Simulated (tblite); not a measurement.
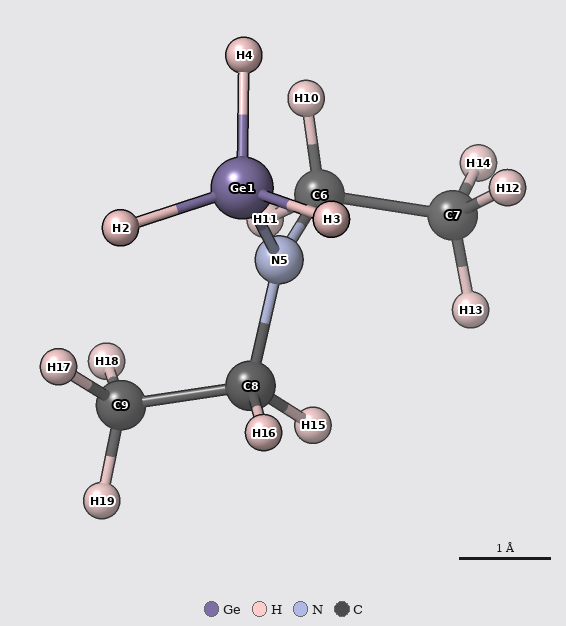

The structure as given in the input (ball-and-stick view, seen at an oblique angle; atoms are numbered from 1 in the order of the input). Sticks mark near contacts.

## C₄H₁₃GeN: saddle-point search

System: C₄H₁₃GeN (GeH3(NEt2)), SMILES [H][Ge]([H])([H])[N](CC)CC.
Method: GFN2-xTB saddle search (eigenvector following) and harmonic vibrations, gas phase (tblite 0.8.0).

**Input file**
```
{"job": {"xc": "GFN2-xTB", "basis": "xTB", "kind": "saddle"}, "charge": 0, "multiplicity": 1}
Ge     1.106516     1.670763     0.783541
H      2.480651     1.184728     1.155692
H      1.296818     2.806359    -0.191876
H      0.365737     2.152546     1.988015
N      0.121003     0.336961     0.072131
C     -1.211413     0.003460     0.523825
C     -2.297104     0.380043    -0.485606
C      0.737088    -0.593813    -0.851455
C      1.451083    -1.742661    -0.138356
H     -1.399689     0.552820     1.451462
H     -1.280126    -1.067201     0.749344
H     -2.260180     1.449178    -0.683145
H     -2.158951    -0.148912    -1.425252
H     -3.276475     0.125778    -0.086379
H     -0.022083    -0.998502    -1.528086
H      1.463046    -0.042022    -1.459390
H      2.214193    -1.344989     0.529612
H      0.744188    -2.319190     0.453841
H      1.925698    -2.405346    -0.857916
```

The first line tells a small driver script what to run in tblite; the rest is the geometry in Å.

Launched with:
```bash
OMP_NUM_THREADS=1 python <driver script> task.json out
```

**Log**
```
step      E/eV     max force
  0    -545.25182   0.0354
  1    -545.26110   0.0347
  2    -545.26403   0.0789
  3    -545.26254   0.0246
  4    -545.26390   0.0320
  5    -545.26506   0.0404
  6    -545.26661   0.0131
  7    -545.26737   0.0361
  8    -545.26708   0.0081
  9    -545.26746   0.0081
 10    -545.26749   0.0035
lowest wavenumbers (cm-1): -85.8 64.3 82.0 122.4 184.2 191.6
```

**Trajectory as extended XYZ (Å, eV, eV/Å), 6 of the 11 frames kept, from step=0 to step=10**
```
19
Properties=species:S:1:pos:R:3:forces:R:3 step=0 energy=-545.25182
Ge    1.1065    1.6708    0.7835   -0.0080   0.0050   0.0100
H     2.4807    1.1847    1.1557    0.0040   0.0190   0.0020
H     1.2968    2.8064   -0.1919   -0.0090  -0.0270  -0.0210
H     0.3657    2.1525    1.9880   -0.0040   0.0270   0.0010
N     0.1210    0.3370    0.0721    0.0240  -0.0010   0.0000
C    -1.2114    0.0035    0.5238   -0.0040  -0.0060   0.0190
C    -2.2971    0.3800   -0.4856    0.0100   0.0060   0.0210
C     0.7371   -0.5938   -0.8515   -0.0060   0.0170   0.0150
C     1.4511   -1.7427   -0.1384    0.0000  -0.0070   0.0000
H    -1.3997    0.5528    1.4515    0.0010  -0.0180   0.0070
H    -1.2801   -1.0672    0.7493   -0.0070  -0.0140  -0.0180
H    -2.2602    1.4492   -0.6831    0.0000  -0.0040  -0.0050
H    -2.1590   -0.1489   -1.4253    0.0110  -0.0060   0.0000
H    -3.2765    0.1258   -0.0864    0.0070   0.0130  -0.0130
H    -0.0221   -0.9985   -1.5281    0.0070   0.0120  -0.0010
H     1.4630   -0.0420   -1.4594    0.0020  -0.0150   0.0170
H     2.2142   -1.3450    0.5296   -0.0190  -0.0040  -0.0160
H     0.7442   -2.3192    0.4538    0.0030  -0.0040  -0.0050
H     1.9257   -2.4053   -0.8579   -0.0120   0.0060  -0.0110
19
Properties=species:S:1:pos:R:3:forces:R:3 step=2 energy=-545.26403
Ge    1.0698    1.7016    0.7659   -0.0050   0.0420   0.0160
H     2.4296    1.2624    1.2524   -0.0470   0.0340  -0.0190
H     1.3056    2.7347   -0.3165   -0.0080  -0.0570   0.0490
H     0.2638    2.2894    1.8847    0.0420  -0.0250  -0.0620
N     0.1371    0.2921    0.1393    0.0160   0.0020  -0.0030
C    -1.2087   -0.0351    0.5523   -0.0120  -0.0030   0.0060
C    -2.2693    0.4071   -0.4582    0.0130   0.0050   0.0110
C     0.7458   -0.5967   -0.8284    0.0020   0.0000   0.0130
C     1.4559   -1.7780   -0.1664    0.0000   0.0000  -0.0080
H    -1.4011    0.4711    1.5038    0.0000  -0.0160  -0.0170
H    -1.2965   -1.1151    0.7230    0.0010   0.0220  -0.0090
H    -2.1940    1.4807   -0.6227    0.0000  -0.0180   0.0060
H    -2.1333   -0.0978   -1.4120    0.0060   0.0070   0.0110
H    -3.2629    0.1740   -0.0829    0.0020   0.0050  -0.0020
H    -0.0136   -0.9685   -1.5240    0.0070   0.0080   0.0070
H     1.4765   -0.0243   -1.4115   -0.0010  -0.0080   0.0110
H     2.2265   -1.4105    0.5093   -0.0100  -0.0070  -0.0080
H     0.7503   -2.3726    0.4092    0.0010   0.0010  -0.0080
H     1.9184   -2.4144   -0.9174   -0.0060   0.0100   0.0060
19
Properties=species:S:1:pos:R:3:forces:R:3 step=4 energy=-545.26390
Ge    1.0739    1.6961    0.7728    0.0000   0.0190   0.0050
H     2.4280    1.2541    1.2668   -0.0240   0.0180  -0.0080
H     1.3217    2.7240   -0.3068   -0.0050  -0.0260   0.0180
H     0.2673    2.2863    1.8852    0.0140  -0.0050  -0.0270
N     0.1343    0.2961    0.1366    0.0070  -0.0010   0.0000
C    -1.2107   -0.0316    0.5523   -0.0020  -0.0020   0.0020
C    -2.2714    0.4019   -0.4612    0.0030   0.0040   0.0080
C     0.7418   -0.5940   -0.8302    0.0010   0.0000   0.0050
C     1.4581   -1.7715   -0.1689   -0.0010  -0.0010  -0.0040
H    -1.4045    0.4802    1.4998    0.0010  -0.0080  -0.0020
H    -1.2971   -1.1101    0.7298    0.0010   0.0040  -0.0050
H    -2.1931    1.4728   -0.6388    0.0000  -0.0060   0.0060
H    -2.1381   -0.1147   -1.4088    0.0030   0.0040   0.0020
H    -3.2653    0.1766   -0.0819    0.0060   0.0020  -0.0020
H    -0.0198   -0.9694   -1.5210    0.0040   0.0050   0.0020
H     1.4684   -0.0215   -1.4181    0.0020  -0.0040   0.0070
H     2.2352   -1.4008    0.4972   -0.0060  -0.0050  -0.0020
H     0.7580   -2.3630    0.4162   -0.0020  -0.0030  -0.0050
H     1.9133   -2.4114   -0.9211   -0.0020   0.0040   0.0010
19
Properties=species:S:1:pos:R:3:forces:R:3 step=6 energy=-545.26661
Ge    1.0691    1.7087    0.7641    0.0020   0.0060   0.0030
H     2.3941    1.2840    1.3454   -0.0100   0.0070  -0.0020
H     1.3776    2.6757   -0.3513    0.0000  -0.0070   0.0050
H     0.2197    2.3541    1.8100    0.0040  -0.0020  -0.0110
N     0.1395    0.2993    0.1350    0.0000   0.0000   0.0000
C    -1.1996   -0.0425    0.5602    0.0010   0.0000   0.0000
C    -2.2697    0.3985   -0.4394    0.0000   0.0010   0.0010
C     0.7498   -0.5857   -0.8333    0.0020  -0.0020  -0.0010
C     1.4449   -1.7810   -0.1812   -0.0010  -0.0010   0.0040
H    -1.3888    0.4545    1.5162    0.0010  -0.0030   0.0000
H    -1.2776   -1.1235    0.7237    0.0010   0.0010  -0.0010
H    -2.2003    1.4726   -0.5995   -0.0010  -0.0010   0.0040
H    -2.1366   -0.1012   -1.3960    0.0000   0.0030   0.0020
H    -3.2598    0.1595   -0.0589    0.0010  -0.0010   0.0000
H    -0.0056   -0.9428   -1.5410    0.0060   0.0020   0.0030
H     1.4915   -0.0124   -1.4014   -0.0020  -0.0040   0.0040
H     2.2093   -1.4290    0.5097   -0.0100  -0.0060  -0.0060
H     0.7296   -2.3826    0.3752    0.0060   0.0060  -0.0080
H     1.9130   -2.4063   -0.9376   -0.0010   0.0020   0.0040
19
Properties=species:S:1:pos:R:3:forces:R:3 step=8 energy=-545.26708
Ge    1.0611    1.7128    0.7567    0.0000   0.0010   0.0000
H     2.3835    1.3004    1.3512   -0.0040   0.0030   0.0000
H     1.3727    2.6678   -0.3675    0.0000  -0.0030   0.0010
H     0.2031    2.3664    1.7897    0.0010   0.0000  -0.0050
N     0.1422    0.2910    0.1402    0.0010   0.0010   0.0010
C    -1.1986   -0.0496    0.5608   -0.0010   0.0000   0.0000
C    -2.2667    0.4099   -0.4327    0.0020   0.0020  -0.0010
C     0.7526   -0.5912   -0.8307    0.0010   0.0000   0.0000
C     1.4481   -1.7873   -0.1809   -0.0010  -0.0010   0.0010
H    -1.3856    0.4347    1.5238    0.0010  -0.0030  -0.0030
H    -1.2805   -1.1323    0.7093    0.0000   0.0030  -0.0010
H    -2.1973    1.4871   -0.5718   -0.0010  -0.0070   0.0030
H    -2.1304   -0.0712   -1.3985    0.0000   0.0040   0.0070
H    -3.2577    0.1631   -0.0595    0.0020   0.0000  -0.0010
H    -0.0026   -0.9473   -1.5390    0.0020   0.0010   0.0000
H     1.4942   -0.0168   -1.3976    0.0000  -0.0010   0.0020
H     2.2107   -1.4363    0.5120   -0.0030  -0.0020  -0.0010
H     0.7329   -2.3911    0.3727    0.0000   0.0010  -0.0030
H     1.9182   -2.4100   -0.9381    0.0000   0.0000   0.0010
19
Properties=species:S:1:pos:R:3:forces:R:3 step=10 energy=-545.26749
Ge    1.0521    1.7259    0.7456    0.0000   0.0010   0.0010
H     2.3668    1.3329    1.3698   -0.0020   0.0010  -0.0010
H     1.3764    2.6574   -0.3942    0.0000  -0.0010   0.0010
H     0.1756    2.3964    1.7518    0.0010  -0.0010  -0.0020
N     0.1495    0.2871    0.1449    0.0000   0.0000   0.0000
C    -1.1905   -0.0580    0.5651    0.0000   0.0000   0.0000
C    -2.2613    0.4140   -0.4192    0.0000   0.0000   0.0000
C     0.7615   -0.5905   -0.8288    0.0000  -0.0010   0.0000
C     1.4389   -1.8005   -0.1852    0.0000   0.0000   0.0010
H    -1.3749    0.4134    1.5349    0.0000   0.0000   0.0000
H    -1.2712   -1.1422    0.6998    0.0000   0.0000   0.0000
H    -2.1963    1.4936   -0.5394    0.0000   0.0010   0.0000
H    -2.1231   -0.0495   -1.3930    0.0000   0.0000  -0.0010
H    -3.2511    0.1568   -0.0500    0.0000   0.0000   0.0000
H     0.0116   -0.9319   -1.5502    0.0010   0.0000   0.0010
H     1.5151   -0.0167   -1.3802   -0.0010  -0.0010   0.0010
H     2.1906   -1.4647    0.5268   -0.0020  -0.0010  -0.0020
H     0.7110   -2.4097    0.3455    0.0020   0.0020  -0.0020
H     1.9192   -2.4136   -0.9439    0.0000   0.0000   0.0010
```

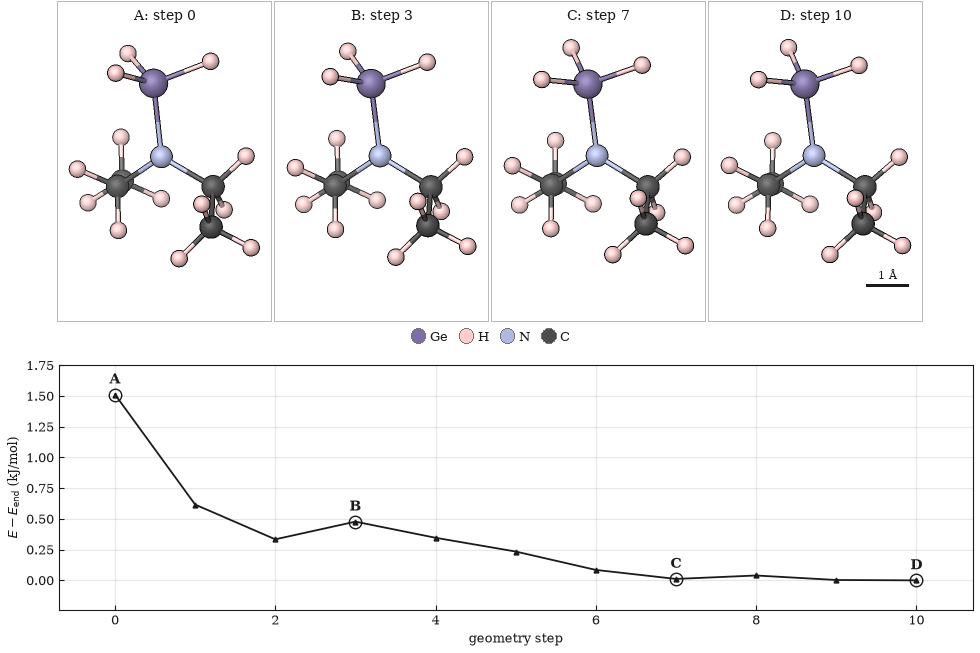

Frames of the saddle-point search (ball-and-stick view, seen at a tilt) above the curves, on which the letters mark them (steps are counted from 0).

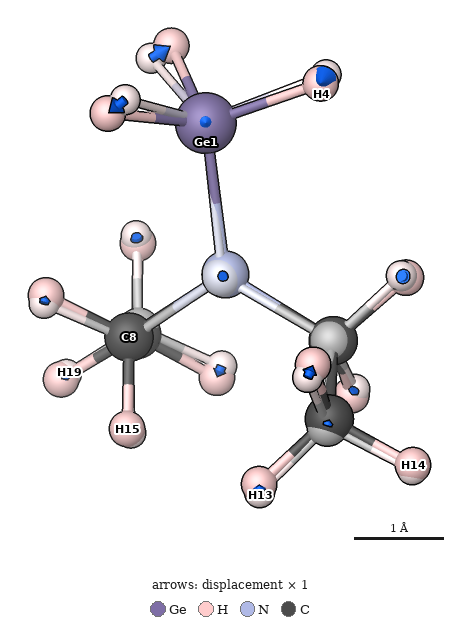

Start (faint) and end (solid) with the displacements as blue arrows, at true length (ball-and-stick view, seen at a tilt). The two geometries are laid on each other by the best rigid fit. H4 moves most after the best rigid fit: 0.39 Å. By element the largest moves are H 0.39 Å, N 0.09 Å, Ge 0.09 Å, C 0.08 Å. After 10 geometry steps the energy has fallen by 1.51 kJ/mol. Largest force component: 0.027 eV/Å at the start, 0.002 eV/Å at the end. (Atoms are counted from 1 in the order of the input.)

**Key numbers**

```csv
quantity,value
outcome,converged
total energy,−545.2675 eV
point group,C1
hardware,"1 CPU thread, shared host"
wall time,4.6 s
peak memory,0.19 GiB
```

Hardware: one thread of Arm Neoverse V1. The machine was shared with other jobs.
